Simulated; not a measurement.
# CH$_{10}$AlClO$_{3}$Si$_{2}$: what the fields show

| atom | x (Å) | y (Å) | z (Å) |
| --- | --- | --- | --- |
| C | -0.5894 | 0.2914 | -2.2237 |
| Cl | -1.9614 | 0.0216 | -1.1069 |
| H | -1.0147 | 0.4697 | -3.2071 |
| H | 0.0263 | -0.6038 | -2.2119 |
| H | -0.0415 | 1.1563 | -1.8606 |
| Si | 0.4778 | 2.7546 | 1.0077 |
| O | 0.1483 | 1.1760 | 0.9201 |
| Al | -0.7244 | -0.2711 | 1.0107 |
| O | -2.0494 | -0.3479 | 2.0652 |
| O | 0.1221 | -1.6801 | 0.5975 |
| Si | 1.2791 | -2.6577 | 0.0427 |
| H | 1.8395 | 2.9731 | 1.5649 |
| H | -0.5069 | 3.4858 | 1.8499 |
| H | 0.4405 | 3.3469 | -0.3636 |
| H | -2.4050 | -1.1786 | 2.3737 |
| H | 1.4201 | -2.5032 | -1.4376 |
| H | 2.5995 | -2.3541 | 0.6586 |
| H | 0.9394 | -4.0788 | 0.3201 |

Geometry: PBE0-D4/def2-TZVP.

The calculation used an electronic-structure code, RKS PBE0-D4/def2-TZVPPD.

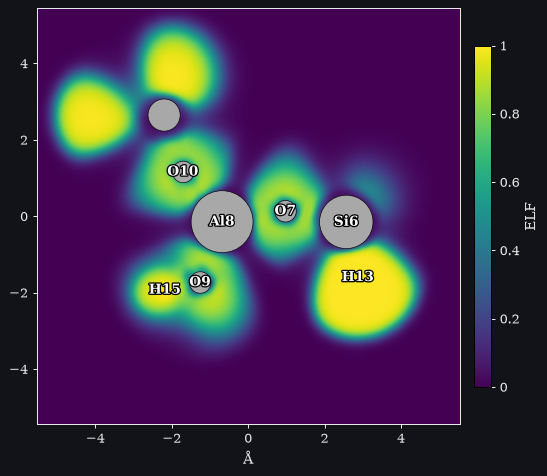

Figure 1. Electron localisation function on the plane of atoms O7, Si6 and H13. Grey discs cover the atomic cores.

What do the fields say about this system?

The plane passes through Si, O, Al and H nuclei.
Si–O (1.62 Å): the ELF peaks at about 0.85 between the atoms, as expected for a polar covalent bond.
Al–O (1.69 Å): the ELF peaks at about 0.85 in the valence shell of O, 0.6 Å from its nucleus, and is about 0.40 at the midpoint.
O–H (0.95 Å): the ELF climbs to about 1 towards the hydrogen, as it does in any bond to H: an ordinary covalent bond to hydrogen.
Si–H (1.49 Å): the ELF climbs to about 1 towards the hydrogen.
The ELF also peaks beside O9, O7 and O10, away from the bonds: lone-pair regions.

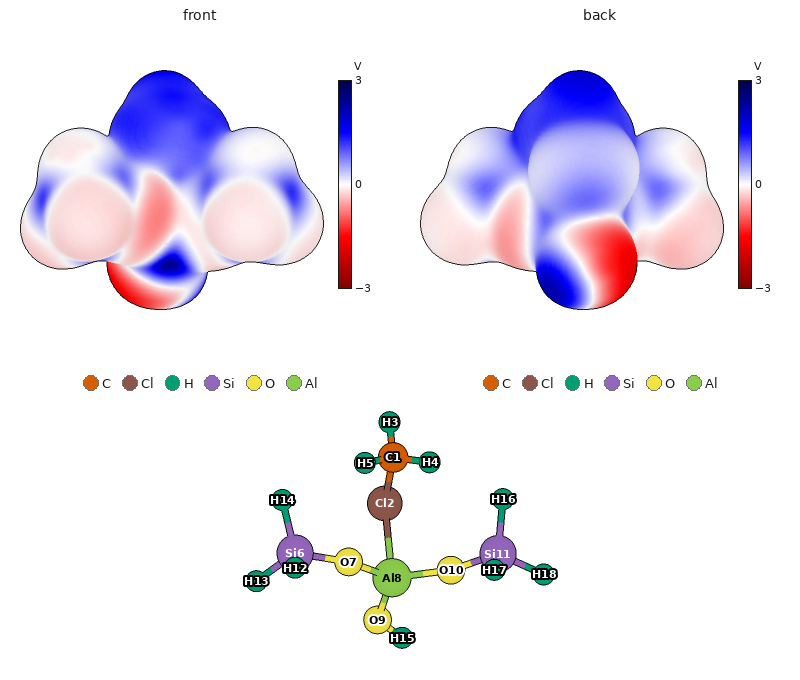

Figure 2. The electrostatic potential painted on the density surface at 0.002 e/bohr³, seen from the front and from behind; the colour scale runs from red (negative) to blue (positive). The bare structure is drawn below in the same view.

Which sites attract a positive test charge, and which a negative one?

A positive charge is drawn to the negative regions and a negative charge to the positive ones. The most negative region (about −1.7 V) lies over O9, the most positive (about +2.1 V) over Al8 and H15. O9 is a likely acceptor of a hydrogen bond.

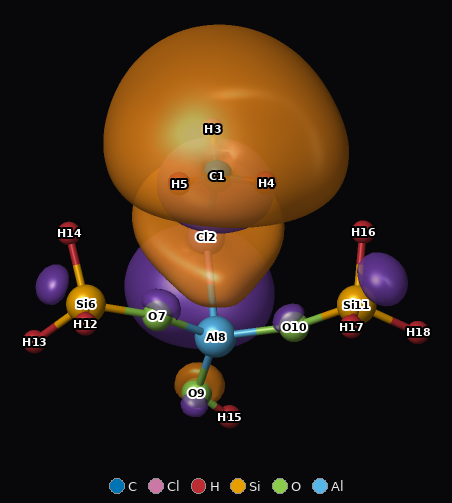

Figure 3. The LUMO at ±0.05 Å⁻³ᐟ² (orange and purple are the two phases), seen across its widest extent.

Where does this orbital lie, and at what energy?

It lies mainly on Cl2 (about 30 %), C1 (about 25 %), H3 (about 10 %), H5 (about 5 %) and H4 (about 5 %). Its energy is −0.68 eV.

The PBE0-D4/def2-TZVPPD run behind this (18 atoms in its input) took 9.5 s of wall time on one NVIDIA H100 GPU, with 4 threads (processor not recorded). Command: `dft run in.yaml --threads 4 --pin off --events-out ev --progress --plain --max-ram 66560MiB --backend cuda --devices 0, --max-vram 37GiB`. The GPU was shared with other jobs. The program was a development build.
